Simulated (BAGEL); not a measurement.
**doublet CH4AlFO+: levels of theory compared**

We compute a comparison of 5 runs (UHF/STO-3G, UHF/3-21G, ROHF/6-31G*, UHF/6-31G*, ROHF/def2-SVP) of doublet CH4AlFO+. 

The results are computed with BAGEL 1.2.2.

1 further run of the same task is left out (set aside as unsound or not needed).

## 1. The molecule

CH4AlFO+ has 8 atoms, charge +1, and is taken as a doublet. As SMILES of the parent species, `C[O][AlH][F]`. Geometry: relaxed at PBE0-D4/def2-TZVP. This is one conformer, not always the lowest. That shape belongs to the parent species and isn't relaxed for this state.

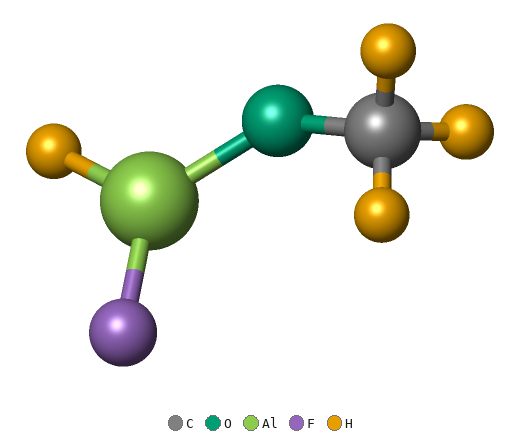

Viewed from a chosen angle; carbon grey, oxygen teal, aluminium green, fluorine purple, hydrogen amber.

## 2. The energy at UHF/STO-3G (density fitting with qzvpp-jkfit) (run 1)

File input.json:

```json
{ "bagel" : [

{
  "title" : "molecule",
  "basis" : "sto-3g",
  "df_basis" : "qzvpp-jkfit",
  "angstrom" : true,
  "geometry" : [
    { "atom" : "C", "xyz" : [    0.299200,    1.250100,   -0.037400 ] },
    { "atom" : "O", "xyz" : [    0.135200,    0.005600,    0.579400 ] },
    { "atom" : "Al", "xyz" : [   -0.314700,   -1.547000,    0.158600 ] },
    { "atom" : "F", "xyz" : [   -0.714900,   -1.892400,   -1.403300 ] },
    { "atom" : "H", "xyz" : [    1.331100,    1.593600,    0.084600 ] },
    { "atom" : "H", "xyz" : [    0.072400,    1.218300,   -1.108800 ] },
    { "atom" : "H", "xyz" : [   -0.359600,    1.988000,    0.430700 ] },
    { "atom" : "H", "xyz" : [   -0.356500,   -2.673300,    1.240500 ] }
  ]
},
{ "title" : "uhf", "charge" : 1, "nopen" : 1 },
{ "title" : "print", "file" : "orbitals.molden", "orbitals" : true }

]}
```

Command:

```bash
$ BAGEL_NUM_THREADS=1 BAGEL input.json > input.out
```

What it wrote:

```text
* using 1 threads per process

  ===============================================================
  ===============================================================

  *** Geometry ***

  { "atom" : "C", "xyz" : [      0.565406,      2.362347,     -0.070676 ] },
  { "atom" : "O", "xyz" : [      0.255491,      0.010582,      1.094907 ] },
  { "atom" : "Al", "xyz" : [     -0.594697,     -2.923406,      0.299711 ] },
[... 4 lines of this table left out ...]
  { "atom" : "H", "xyz" : [     -0.673687,     -5.051805,      2.344205 ] },

  Number of auxiliary basis functions:      429

  Since a DF basis is specified, we compute 2- and 3-index integrals:
    o Being stored without compression. Storage requirement is 0.003 GB

  Number of basis functions:       28
  Number of electrons      :       40

    * METHOD: MOLECULE                             0.09

  *** Open-shell HF ***

  === Nuclear Repulsion ===
   158.5974240965

      * DIIS with orbital gradients will be used.

  === UHF iteration (sto-3g) ===
      0       -450.33270172          0.03956785           0.02
      1       -450.46913662          0.01295941           0.02
      2       -450.48576363          0.00532970           0.02
[... 16 lines of this table left out ...]
     19       -450.49056328          0.00000001           0.02
    * SCF iteration converged.

    * S^2 (UHF) is 0.7562

    * Permanent dipole moment:
           (   -0.461407,    -1.281327,    -0.796293) a.u.

    * METHOD: UHF                                  0.39

    * METHOD: PRINT                                0.00

  ===============================================================
```

It took 0.64 s on 1 thread of Intel Xeon 6975P-C (Granite Rapids), shared host; peak memory 0.081 GiB.

## 3. The energy at UHF/3-21G (density fitting with qzvpp-jkfit) (run 2)

File input.json:

```json
{ "bagel": [

{
  "title": "molecule",
  "basis": "3-21g",
  "df_basis": "qzvpp-jkfit",
  "angstrom": true,
  "geometry": [
    { "atom": "C", "xyz": [    0.299200,    1.250100,   -0.037400 ] },
    { "atom": "O", "xyz": [    0.135200,    0.005600,    0.579400 ] },
    { "atom": "Al", "xyz": [   -0.314700,   -1.547000,    0.158600 ] },
    { "atom": "F", "xyz": [   -0.714900,   -1.892400,   -1.403300 ] },
    { "atom": "H", "xyz": [    1.331100,    1.593600,    0.084600 ] },
    { "atom": "H", "xyz": [    0.072400,    1.218300,   -1.108800 ] },
    { "atom": "H", "xyz": [   -0.359600,    1.988000,    0.430700 ] },
    { "atom": "H", "xyz": [   -0.356500,   -2.673300,    1.240500 ] }
  ]
},
{ "title": "uhf", "charge": 1, "nopen": 1 },
{ "title": "print", "file": "orbitals.molden", "orbitals": true }

]}
```

Command:

```bash
$ BAGEL_NUM_THREADS=1 BAGEL input.json > input.out
```

What it wrote:

```text
* using 1 threads per process

  ===============================================================
  ===============================================================

  *** Geometry ***

  { "atom" : "C", "xyz" : [      0.565406,      2.362347,     -0.070676 ] },
  { "atom" : "O", "xyz" : [      0.255491,      0.010582,      1.094907 ] },
  { "atom" : "Al", "xyz" : [     -0.594697,     -2.923406,      0.299711 ] },
[... 4 lines of this table left out ...]
  { "atom" : "H", "xyz" : [     -0.673687,     -5.051805,      2.344205 ] },

  Number of auxiliary basis functions:      429

  Since a DF basis is specified, we compute 2- and 3-index integrals:
    o Being stored without compression. Storage requirement is 0.008 GB

  Number of basis functions:       48
  Number of electrons      :       40

    * METHOD: MOLECULE                             0.09

  *** Open-shell HF ***

  === Nuclear Repulsion ===
   158.5974240965

      * DIIS with orbital gradients will be used.

  === UHF iteration (3-21g) ===
      0       -453.46451153          0.05827047           0.04
      1       -453.60101322          0.03991949           0.03
      2       -453.64938462          0.02296205           0.03
[... 21 lines of this table left out ...]
     24       -453.68764805          0.00000001           0.03
    * SCF iteration converged.

    * S^2 (UHF) is 0.7576

    * Permanent dipole moment:
           (   -0.627527,    -1.851414,    -0.958129) a.u.

    * METHOD: UHF                                  0.88

    * METHOD: PRINT                                0.00

  ===============================================================
```

It took 1.1 s on 1 thread of Intel Xeon 6975P-C (Granite Rapids), shared host; peak memory 0.081 GiB.

Runs 3 to 4 aren't shown in full; the table further down has their settings and results.

## 4. The energy at ROHF/def2-SVP (density fitting with qzvpp-jkfit) (run 5)

input.json: that of step 3 with these lines changed.

```diff
@@ -4,3 +4,3 @@
   "title": "molecule",
-  "basis": "3-21g",
+  "basis": "svp",
   "df_basis": "qzvpp-jkfit",
@@ -18,3 +18,3 @@
 },
-{ "title": "uhf", "charge": 1, "nopen": 1 },
+{ "title": "rohf", "charge": 1, "nopen": 1 },
 { "title": "print", "file": "orbitals.molden", "orbitals": true }
```

Command:

```bash
$ BAGEL_NUM_THREADS=1 BAGEL input.json > input.out
```

What it wrote:

```text
* using 1 threads per process

  ===============================================================
  ===============================================================

  *** Geometry ***

  { "atom" : "C", "xyz" : [      0.565406,      2.362347,     -0.070676 ] },
  { "atom" : "O", "xyz" : [      0.255491,      0.010582,      1.094907 ] },
  { "atom" : "Al", "xyz" : [     -0.594697,     -2.923406,      0.299711 ] },
[... 4 lines of this table left out ...]
  { "atom" : "H", "xyz" : [     -0.673687,     -5.051805,      2.344205 ] },

  Number of auxiliary basis functions:      429

  Since a DF basis is specified, we compute 2- and 3-index integrals:
    o Being stored without compression. Storage requirement is 0.022 GB

  Number of basis functions:       80
  Number of electrons      :       40

    * METHOD: MOLECULE                             0.12

  *** Open-shell HF ***

  === Nuclear Repulsion ===
   158.5974240965

      * DIIS with orbital gradients will be used.

  === ROHF iteration (svp) ===
      0       -455.59402528          0.04073500           0.08
      1       -455.73587871          0.03322224           0.07
      2       -455.80302911          0.02198624           0.07
[... 33 lines of this table left out ...]
     36       -455.90659330          0.00000000           0.07
    * SCF iteration converged.

    * S^2 (ROHF) is 0.7500

    * Permanent dipole moment:
           (   -0.635623,    -1.856272,    -0.988022) a.u.

    * METHOD: ROHF                                 2.68

    * METHOD: PRINT                                0.01

  ===============================================================
```

Run time: 3 s. Hardware: 1 thread of Intel Xeon 6975P-C (Granite Rapids), shared host; peak memory 0.1 GiB.

## 5. Overview of the runs

```tsv
run	level	energy (Eh)	⟨S²⟩	wall time
1	UHF/STO-3G (density fitting with qzvpp-jkfit)	-450.490563	0.756	0.64 s
2	UHF/3-21G (density fitting with qzvpp-jkfit)	-453.687648	0.758	1.1 s
3	ROHF/6-31G* (density fitting with qzvpp-jkfit, spherical functions)	-456.143570	0.750	1.9 s
4	UHF/6-31G* (density fitting with qzvpp-jkfit, spherical functions)	-456.148750	0.760	2.1 s
5	ROHF/def2-SVP (density fitting with qzvpp-jkfit)	-455.906593	0.750	3 s
```

## 6. What came out

```
           quantity          value
run 5: total energy  -455.90659 Eh
        run 5: ⟨S²⟩          0.750
```

In words: In run 1 the basis is minimal, so the values are rough. All runs together took 8.8 s, the longest 3 s.
